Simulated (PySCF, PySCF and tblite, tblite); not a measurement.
# C₆H₈N₂: telling isomers apart by computed NMR

Can the signals of one isomer of C₆H₈N₂ be assigned among several candidates?

Programs: PySCF 2.14.0 with density-fitted response routines of our own, and tblite 0.8.0. All values are computed, except where a source is named. Atoms count from 0 throughout.

## 1. The starting structure

16 atoms, charge 0, multiplicity 1; geometry from: MMFF94s geometry. This is the first candidate.

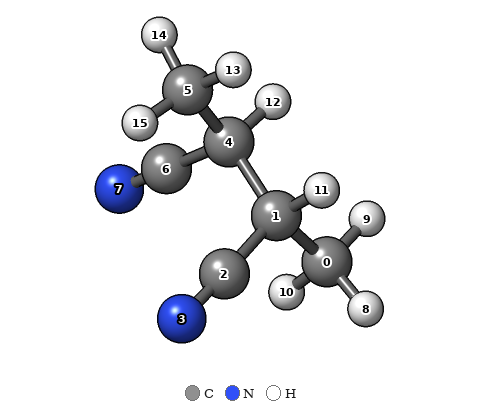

The starting geometry (carbon grey, nitrogen blue, hydrogen white), atoms numbered.

## 2. GFN2-xTB relaxation, isomer A, conformer 1

Job settings and geometry (Å):

```
{"job": {"xc": "GFN2-xTB", "basis": "xTB", "kind": "relax"}, "charge": 0, "multiplicity": 1}
C      1.897800     0.472000     0.377200
C      0.677800    -0.418000     0.075800
C      0.773500    -0.947400    -1.288500
N      0.818300    -1.367900    -2.375200
C     -0.660100     0.285900     0.374600
C     -1.861400    -0.660800     0.242900
C     -0.860600     1.471600    -0.497000
N     -1.003300     2.415800    -1.147900
H      2.829100    -0.090700     0.272200
H      1.844400     0.860300     1.406400
H      1.941600     1.325400    -0.309800
H      0.748700    -1.283400     0.770400
H     -0.641000     0.638500     1.418700
H     -1.721700    -1.538400     0.884900
H     -2.783700    -0.148100     0.554800
H     -2.006900    -1.005800    -0.771000
```

Launch:

```bash
OMP_NUM_THREADS=1 python ens_run.py task.json out
```

This one command runs the whole study; its stages follow in the order run.

The program printed:

```text
step      E/eV     max force
  0    -617.41739    2.942
  1    -617.26491    8.637
  2    -617.49890    0.742
  3    -617.50744    0.963
  4    -617.52304    0.386
  5    -617.52787    0.181
  6    -617.53019    0.122
  7    -617.53211    0.156
  8    -617.53424    0.154
  9    -617.53571    0.105
 10    -617.53722    0.094
 11    -617.53896    0.146
 12    -617.54081    0.144
 13    -617.54222    0.097
 14    -617.54318    0.066
 15    -617.54404    0.087
 16    -617.54488    0.102
 17    -617.54560    0.071
 18    -617.54618    0.061
 19    -617.54672    0.060
 20    -617.54729    0.075
 21    -617.54784    0.055
 22    -617.54830    0.048
 23    -617.54868    0.041
 24    -617.54905    0.053
 25    -617.54938    0.049
 26    -617.54963    0.036
 27    -617.54963    0.036
 28    -617.54973    0.037
 29    -617.54975    0.203
 30    -617.55000    0.031
 31    -617.55006    0.029
 32    -617.55017    0.081
 33    -617.55016    0.145
 34    -617.55027    0.024
 35    -617.55032    0.019
 36    -617.55042    0.054
 37    -617.55048    0.044
 38    -617.55056    0.023
 39    -617.55065    0.030
 40    -617.55078    0.062
 41    -617.55091    0.060
 42    -617.55101    0.029
 43    -617.55111    0.027
 44    -617.55121    0.052
 45    -617.55132    0.053
 46    -617.55138    0.025
 47    -617.55143    0.016
 48    -617.55146    0.030
 49    -617.55151    0.037
 50    -617.55155    0.028
 51    -617.55159    0.014
 52    -617.55163    0.037
 53    -617.55169    0.057
 54    -617.55175    0.052
 55    -617.55180    0.024
 56    -617.55182    0.011
 57    -617.55183    0.018
 58    -617.55185    0.021
 59    -617.55186    0.013
 60    -617.55188    0.010
 61    -617.55189    0.019
 62    -617.55191    0.023
 63    -617.55192    0.015
 64    -617.55193    0.007
 65    -617.55194    0.012
 66    -617.55195    0.014
 67    -617.55195    0.010
 68    -617.55195    0.003
```

Relaxing gained 0.135 eV and moved the atoms by 0.09 Å on average (rms).

GFN2-xTB relaxation, isomer A, conformer 2:

Job settings and geometry (Å):

```
{"job": {"xc": "GFN2-xTB", "basis": "xTB", "kind": "relax"}, "charge": 0, "multiplicity": 1}
C      1.616900     0.346600     0.302000
C      0.604900    -0.734500    -0.111900
C      0.797300    -1.074700    -1.525400
N      0.908400    -1.321200    -2.661500
C     -0.869800    -0.381400     0.180600
C     -1.308700     0.974000    -0.397200
C     -1.131800    -0.414900     1.620700
N     -1.314900    -0.448400     2.772400
H      1.501000     0.620000     1.357800
H      1.491400     1.254500    -0.298100
H      2.634100    -0.004300     0.159800
H      0.856000    -1.644000     0.476200
H     -1.508800    -1.145400    -0.282300
H     -0.785300     1.808400     0.092100
H     -1.117200     1.045500    -1.468800
H     -2.381100     1.128800    -0.227700
```

The program printed:

```text
step      E/eV     max force
  0    -617.41712    3.093
  1    -617.08214    9.233
  2    -617.50865    0.785
  3    -617.51941    0.386
  4    -617.53702    0.614
  5    -617.53698    0.905
  6    -617.54097    0.106
  7    -617.54141    0.052
  8    -617.54193    0.063
  9    -617.54253    0.091
 10    -617.54299    0.071
 11    -617.54347    0.050
 12    -617.54399    0.064
 13    -617.54460    0.074
 14    -617.54525    0.063
 15    -617.54593    0.074
 16    -617.54666    0.072
 17    -617.54732    0.073
 18    -617.54780    0.051
 19    -617.54815    0.048
 20    -617.54855    0.051
 21    -617.54900    0.063
 22    -617.54936    0.052
 23    -617.54957    0.036
 24    -617.54957    0.036
 25    -617.54966    0.050
 26    -617.55006    0.074
 27    -617.55023    0.039
 28    -617.55038    0.056
 29    -617.55055    0.058
 30    -617.55061    0.183
 31    -617.55084    0.039
 32    -617.55100    0.057
 33    -617.55120    0.066
 34    -617.55133    0.039
 35    -617.55148    0.032
 36    -617.55160    0.047
 37    -617.55173    0.043
 38    -617.55185    0.037
 39    -617.55198    0.034
 40    -617.55210    0.031
 41    -617.55224    0.035
 42    -617.55244    0.040
 43    -617.55273    0.063
 44    -617.55307    0.062
 45    -617.55335    0.053
 46    -617.55355    0.035
 47    -617.55371    0.033
 48    -617.55384    0.036
 49    -617.55393    0.022
 50    -617.55398    0.015
 51    -617.55402    0.017
 52    -617.55409    0.028
 53    -617.55420    0.042
 54    -617.55437    0.048
 55    -617.55455    0.040
 56    -617.55470    0.032
 57    -617.55481    0.027
 58    -617.55490    0.026
 59    -617.55496    0.018
 60    -617.55499    0.014
 61    -617.55502    0.016
 62    -617.55506    0.016
 63    -617.55509    0.015
 64    -617.55511    0.013
 65    -617.55512    0.010
 66    -617.55514    0.011
 67    -617.55517    0.016
 68    -617.55521    0.022
 69    -617.55527    0.021
 70    -617.55533    0.016
 71    -617.55539    0.021
 72    -617.55545    0.024
 73    -617.55551    0.022
 74    -617.55556    0.016
 75    -617.55558    0.013
 76    -617.55561    0.012
 77    -617.55564    0.016
 78    -617.55566    0.014
 79    -617.55568    0.010
 80    -617.55569    0.009
 81    -617.55569    0.008
 82    -617.55570    0.008
 83    -617.55570    0.005
 84    -617.55570    0.004
```

Gain 0.139 eV; displacement 0.13 Å root mean square.

## 3. GFN2-xTB relaxation, isomer A, conformer 3

Job settings and geometry (Å):

```
{"job": {"xc": "GFN2-xTB", "basis": "xTB", "kind": "relax"}, "charge": 0, "multiplicity": 1}
C      1.718000    -0.421600    -0.016000
C      0.565400     0.582400    -0.263800
C      0.944900     1.862300     0.377600
N      1.228200     2.871700     0.877600
C     -0.791900     0.089600     0.306900
C     -1.138200    -1.343500    -0.119700
C     -1.870600     0.988800    -0.173100
N     -2.711800     1.680800    -0.553700
H      1.565200    -1.343300    -0.585600
H      1.790300    -0.682100     1.050100
H      2.668900     0.000700    -0.330700
H      0.485200     0.732500    -1.336500
H     -0.776500     0.124100     1.407500
H     -0.441300    -2.065500     0.331800
H     -2.147600    -1.606500     0.209700
H     -1.095700    -1.461600    -1.193600
```

The program printed:

```text
step      E/eV     max force
  0    -617.40263    2.477
  1    -617.34019    6.246
  2    -617.47458    0.593
  3    -617.48366    0.669
  4    -617.48861    1.320
  5    -617.50052    0.258
  6    -617.50243    0.105
  7    -617.50417    0.097
  8    -617.50492    0.096
  9    -617.50552    0.054
 10    -617.50597    0.048
 11    -617.50664    0.089
 12    -617.50737    0.102
 13    -617.50799    0.073
 14    -617.50841    0.045
 15    -617.50873    0.045
 16    -617.50901    0.054
 17    -617.50920    0.040
 18    -617.50932    0.024
 19    -617.50932    0.024
 20    -617.50937    0.026
 21    -617.50943    0.191
 22    -617.50961    0.070
 23    -617.50968    0.031
 24    -617.50982    0.025
 25    -617.51004    0.084
 26    -617.51013    0.212
 27    -617.51038    0.061
 28    -617.51055    0.055
 29    -617.51080    0.051
 30    -617.51093    0.047
 31    -617.51114    0.031
 32    -617.51131    0.036
 33    -617.51149    0.042
 34    -617.51167    0.045
 35    -617.51187    0.041
 36    -617.51209    0.048
 37    -617.51231    0.043
 38    -617.51253    0.045
 39    -617.51277    0.046
 40    -617.51303    0.039
 41    -617.51326    0.043
 42    -617.51344    0.040
 43    -617.51357    0.041
 44    -617.51369    0.029
 45    -617.51381    0.028
 46    -617.51391    0.029
 47    -617.51401    0.030
 48    -617.51413    0.031
 49    -617.51427    0.032
 50    -617.51444    0.039
 51    -617.51468    0.042
 52    -617.51504    0.054
 53    -617.51553    0.054
 54    -617.51597    0.050
 55    -617.51624    0.037
 56    -617.51639    0.030
 57    -617.51652    0.030
 58    -617.51669    0.029
 59    -617.51683    0.021
 60    -617.51688    0.015
 61    -617.51690    0.017
 62    -617.51690    0.007
 63    -617.51691    0.007
 64    -617.51693    0.008
 65    -617.51694    0.010
 66    -617.51696    0.012
 67    -617.51699    0.013
 68    -617.51704    0.017
 69    -617.51708    0.020
 70    -617.51712    0.018
 71    -617.51715    0.013
 72    -617.51716    0.010
 73    -617.51718    0.011
 74    -617.51719    0.011
 75    -617.51720    0.011
 76    -617.51721    0.008
 77    -617.51722    0.007
 78    -617.51722    0.008
 79    -617.51723    0.007
 80    -617.51724    0.007
 81    -617.51724    0.007
 82    -617.51725    0.008
 83    -617.51726    0.012
 84    -617.51727    0.012
 85    -617.51728    0.011
 86    -617.51728    0.013
 87    -617.51728    0.006
 88    -617.51729    0.006
 89    -617.51729    0.006
 90    -617.51729    0.008
 91    -617.51729    0.001
```

The energy fell by 0.115 eV, and the atoms moved 0.16 Å (root mean square).

## 4. Shieldings, isomer A, conformer 1: PBE0/pcSseg-1

Job settings and geometry (Å):

```
{"job": {"xc": "PBE0", "basis": "pcSseg-1", "kind": "nmr", "pop": true}, "charge": 0, "multiplicity": 1}
C      1.885104     0.486132     0.366448
C      0.685621    -0.435263     0.123708
C      0.708206    -0.913407    -1.241943
N      0.726524    -1.292422    -2.319409
C     -0.657809     0.278771     0.407474
C     -1.853846    -0.661431     0.228301
C     -0.801410     1.420704    -0.469721
N     -0.915142     2.323207    -1.160745
H      2.814445    -0.038590     0.155353
H      1.899697     0.816642     1.403306
H      1.827960     1.361076    -0.278558
H      0.753910    -1.311356     0.781876
H     -0.635163     0.654786     1.438731
H     -1.775623    -1.502221     0.914900
H     -2.783729    -0.133646     0.429062
H     -1.886345    -1.044036    -0.790194
```

The program printed:

```text
coarse grid: 13600 points
cycle   1  E = -342.3369648362  dE =  1.021e+00  |g| = 6.079e-01  |ddm| = 3.595e+00
cycle   2  E = -342.0243463084  dE =  3.126e-01  |g| = 1.352e+00  |ddm| = 1.619e+00
cycle   3  E = -342.4241958182  dE = -3.998e-01  |g| = 1.415e-01  |ddm| = 1.103e+00
cycle   4  E = -342.4287545304  dE = -4.559e-03  |g| = 4.254e-02  |ddm| = 1.334e-01
cycle   5  E = -342.4291671924  dE = -4.127e-04  |g| = 6.908e-03  |ddm| = 3.951e-02
cycle   6  E = -342.4291786526  dE = -1.146e-05  |g| = 1.518e-03  |ddm| = 8.009e-03
cycle   7  E = -342.4291791718  dE = -5.192e-07  |g| = 2.741e-04  |ddm| = 2.096e-03
final grid: 132208 points
cycle   8  E = -342.4758423600  dE = -4.328e-05  |g| = 7.356e-03  |ddm| = 3.550e-02
cycle   9  E = -342.4758418778  dE =  4.822e-07  |g| = 7.550e-03  |ddm| = 1.286e-02
cycle  10  E = -342.4758560683  dE = -1.419e-05  |g| = 7.841e-04  |ddm| = 6.282e-03
cycle  11  E = -342.4758561557  dE = -8.744e-08  |g| = 4.995e-04  |ddm| = 9.411e-04
cycle  12  E = -342.4758562058  dE = -5.014e-08  |g| = 1.111e-04  |ddm| = 3.620e-04
cycle  13  E = -342.4758562086  dE = -2.724e-09  |g| = 1.991e-05  |ddm| = 1.003e-04
cycle  14  E = -342.4758562087  dE = -9.038e-11  |g| = 4.937e-06  |ddm| = 2.476e-05
converged SCF energy = -342.4758562087

GIAO shielding tensors (ppm)
atom      isotropic    diamagn.    paramagn.     s11        s22        s33       span
  0 C      166.417     245.823     -79.406    150.772    161.057    187.422     36.650
  1 C      155.079     247.975     -92.896    143.962    153.810    167.464     23.502
  2 C       62.990     262.428    -199.439    -54.854    -49.595    293.418    348.272
  3 N      -39.426     340.554    -379.981   -212.791   -198.577    293.089    505.880
  4 C      155.082     247.977     -92.895    143.966    153.809    167.472     23.506
  5 C      166.423     245.822     -79.399    150.774    161.068    187.428     36.654
  6 C       62.988     262.427    -199.439    -54.857    -49.599    293.420    348.277
  7 N      -39.440     340.553    -379.993   -212.812   -198.588    293.081    505.893
  8 H       30.051      28.038       2.012     25.406     27.640     37.105     11.699
  9 H       30.606      29.321       1.285     26.127     27.989     37.702     11.575
 10 H       29.675      29.674       0.002     25.518     29.374     34.135      8.617
 11 H       29.335      30.931      -1.596     26.004     27.370     34.630      8.627
 12 H       29.334      30.930      -1.596     26.003     27.369     34.630      8.627
 13 H       30.607      29.321       1.286     26.128     27.989     37.703     11.575
 14 H       30.051      28.037       2.014     25.406     27.641     37.106     11.700
 15 H       29.676      29.673       0.003     25.519     29.374     34.136      8.617
```

Run time: 33 s. Hardware: 1 thread of Arm Neoverse N1, shared host; peak memory 1.3 GiB.

This run: HOMO -9.58 eV, LUMO -0.08 eV; dipole 5.85 D.

## 5. Shieldings, isomer A, conformer 2: PBE0/pcSseg-1

Job settings and geometry (Å):

```
{"job": {"xc": "PBE0", "basis": "pcSseg-1", "kind": "nmr", "pop": false}, "charge": 0, "multiplicity": 1}
C      1.600176     0.309806     0.365069
C      0.605792    -0.751303    -0.116746
C      0.750493    -0.951557    -1.541049
N      0.852358    -1.095922    -2.670054
C     -0.871208    -0.389418     0.191239
C     -1.314484     0.930089    -0.448654
C     -1.047438    -0.325952     1.624709
N     -1.169255    -0.268093     2.759491
H      1.439308     0.513349     1.421868
H      1.487732     1.234320    -0.196188
H      2.618903    -0.047053     0.229640
H      0.834404    -1.705519     0.376749
H     -1.508121    -1.201044    -0.185834
H     -0.792769     1.774600    -0.004611
H     -1.111120     0.907962    -1.517502
H     -2.382370     1.074678    -0.299538
```

The program printed:

```text
coarse grid: 13600 points
cycle   1  E = -342.3414273693  dE =  1.017e+00  |g| = 5.998e-01  |ddm| = 3.631e+00
cycle   2  E = -342.0504053398  dE =  2.910e-01  |g| = 1.310e+00  |ddm| = 1.639e+00
cycle   3  E = -342.4254478729  dE = -3.750e-01  |g| = 1.364e-01  |ddm| = 1.108e+00
cycle   4  E = -342.4295498696  dE = -4.102e-03  |g| = 4.630e-02  |ddm| = 1.238e-01
cycle   5  E = -342.4300398655  dE = -4.900e-04  |g| = 8.095e-03  |ddm| = 4.737e-02
cycle   6  E = -342.4300556755  dE = -1.581e-05  |g| = 9.520e-04  |ddm| = 8.721e-03
cycle   7  E = -342.4300558783  dE = -2.028e-07  |g| = 2.089e-04  |ddm| = 1.270e-03
final grid: 132208 points
cycle   8  E = -342.4766987732  dE = -4.344e-05  |g| = 7.260e-03  |ddm| = 3.297e-02
cycle   9  E = -342.4766973970  dE =  1.376e-06  |g| = 7.685e-03  |ddm| = 1.229e-02
cycle  10  E = -342.4767119342  dE = -1.454e-05  |g| = 9.848e-04  |ddm| = 6.345e-03
cycle  11  E = -342.4767120867  dE = -1.525e-07  |g| = 5.520e-04  |ddm| = 1.165e-03
cycle  12  E = -342.4767121492  dE = -6.250e-08  |g| = 9.194e-05  |ddm| = 4.067e-04
cycle  13  E = -342.4767121511  dE = -1.928e-09  |g| = 1.729e-05  |ddm| = 7.864e-05
cycle  14  E = -342.4767121512  dE = -2.763e-11  |g| = 1.312e-05  |ddm| = 2.067e-05
converged SCF energy = -342.4767121512

GIAO shielding tensors (ppm)
atom      isotropic    diamagn.    paramagn.     s11        s22        s33       span
  0 C      171.748     247.177     -75.429    159.778    167.773    187.694     27.916
  1 C      158.040     248.611     -90.572    146.896    158.110    169.113     22.217
  2 C       61.900     260.964    -199.063    -59.182    -50.277    295.160    354.342
  3 N      -36.370     340.323    -376.693   -209.033   -190.689    290.612    499.646
  4 C      158.021     248.618     -90.597    146.895    158.090    169.078     22.183
  5 C      171.727     247.183     -75.456    159.760    167.752    187.671     27.911
  6 C       61.905     260.961    -199.056    -59.172    -50.269    295.155    354.328
  7 N      -36.396     340.321    -376.717   -209.071   -190.739    290.621    499.692
  8 H       30.111      30.468      -0.356     24.921     29.154     36.259     11.339
  9 H       30.340      30.347      -0.007     26.146     29.630     35.243      9.098
 10 H       30.197      28.604       1.593     25.707     27.571     37.312     11.605
 11 H       28.889      29.940      -1.051     25.318     26.819     34.530      9.212
 12 H       28.886      29.937      -1.051     25.316     26.816     34.527      9.211
 13 H       30.337      30.343      -0.007     26.143     29.627     35.239      9.096
 14 H       30.108      30.465      -0.357     24.917     29.155     36.252     11.335
 15 H       30.195      28.601       1.594     25.706     27.570     37.309     11.603
```

It took 30 s on 1 thread of Arm Neoverse N1, shared host; peak memory 1.1 GiB.

In short: HOMO -9.60 eV, LUMO 0.11 eV; dipole 0.84 D.

[end of part 1 of 4]
